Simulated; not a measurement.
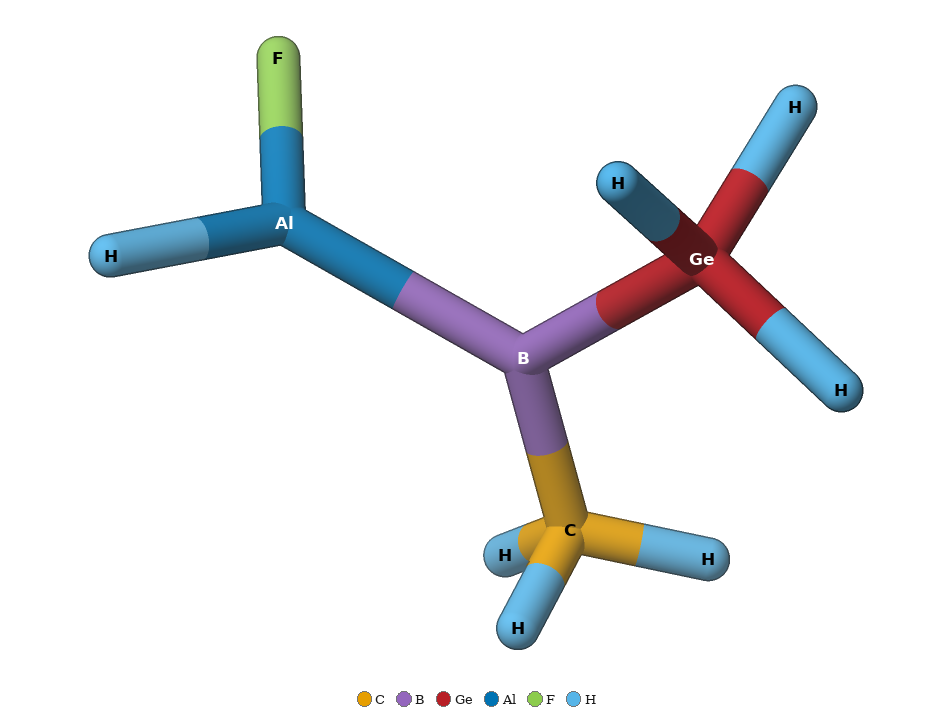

The structure as it stands in the input.

Input:

```yaml
crystal:
  periodic: [false, false, false]
  atoms:
    - {symbol: C, position_ang: [-0.917507, 0.149462, 1.464388]}
    - {symbol: B, position_ang: [-0.173618, -0.138510, 0.128193]}
    - {symbol: Ge, position_ang: [1.410924, 1.102020, -0.376899]}
    - {symbol: Al, position_ang: [-0.709367, -1.639560, -1.278651]}
    - {symbol: F, position_ang: [0.111419, -3.078651, -1.207842]}
    - {symbol: H, position_ang: [-0.343172, 0.681372, 2.227514]}
    - {symbol: H, position_ang: [-1.696059, 0.864494, 1.134129]}
    - {symbol: H, position_ang: [-1.456732, -0.684342, 1.918588]}
    - {symbol: H, position_ang: [1.453717, 2.418836, 0.427052]}
    - {symbol: H, position_ang: [1.456725, 1.459059, -1.877190]}
    - {symbol: H, position_ang: [2.715369, 0.331622, -0.075413]}
    - {symbol: H, position_ang: [-1.774898, -1.521000, -2.450069]}
basis:
  gaussian: {orbitals: "6-31G*"}
hamiltonian: {xc: {name: PBE}}
md: {timestep: 0.5 fs, n_steps: 50, ensemble: nve, temperature: 1000, initial_velocities: maxwell_boltzmann, seed: 654}
```

Command:

```sh
dft run in.yaml --threads 4 --pin off --events-out ev --progress --plain --max-ram 10444MiB
```

Output (its end):

```
mean field -67633.72960433 eV, -2485.4937191708 hartree, gradient 8.3e-6 eV, S^2 0.000000; 1 other end points of the search recorded, 0 dependent functions left out
the calculation of the forces begins
reference -67633.72965990 eV, -2485.4937212128 hartree; 36, 36 occupied and 77, 77 virtual orbitals, 1315 factors
md step    50: t =    25.00 fs  T =   669.6 K  F+E_penalty+E_count = -67633.72960433 eV  E_kin = 0.865588 eV  conserved = -67632.86401645 eV  (29 SCF iters)
Total energy: -67633.72965990 eV, -2485.4937212128 hartree
Atom 0 at    -0.874979     0.542058     1.416624 Å, force    -0.501266    -0.647857     0.295563 eV/Å
Atom 1 at    -0.218722    -0.121049     0.179168 Å, force     0.858190     0.326655    -0.175915 eV/Å
Atom 2 at     1.383642     1.045680    -0.338922 Å, force     0.518452     0.274488    -0.848406 eV/Å
Atom 3 at    -0.737072    -1.714064    -1.186464 Å, force    -0.552702    -0.768894     0.228922 eV/Å
Atom 4 at     0.284423    -3.056104    -1.494055 Å, force    -0.473892     0.876566     0.129843 eV/Å
Atom 5 at    -0.254304     0.953684     2.233035 Å, force     0.269627     0.293023    -0.437176 eV/Å
Atom 6 at    -1.466117     1.363320     0.948669 Å, force    -0.009645     0.069228     0.213639 eV/Å
Atom 7 at    -1.560020    -0.132352     1.902988 Å, force    -1.016424    -0.317067     0.486169 eV/Å
Atom 8 at     1.460745     2.506363     0.346717 Å, force     0.134387    -0.797012    -0.189964 eV/Å
Atom 9 at     1.183019     1.333187    -1.891697 Å, force     0.280506     0.055067     0.233238 eV/Å
Atom 10 at     2.717654     0.169948    -0.240781 Å, force    -0.303467     0.528999     0.019214 eV/Å
Atom 11 at    -2.302427    -1.880586    -1.781401 Å, force     0.796234     0.106804     0.044871 eV/Å
Dipole moment:    -0.214637     0.324725     0.327914 e Å
```

Self-consistency was reached.

The run behind this (12 atoms in its input) took 75 s (wall time) on 4 threads of Arm Neoverse V1. The host was shared, so the time is rough. The program was a development build.
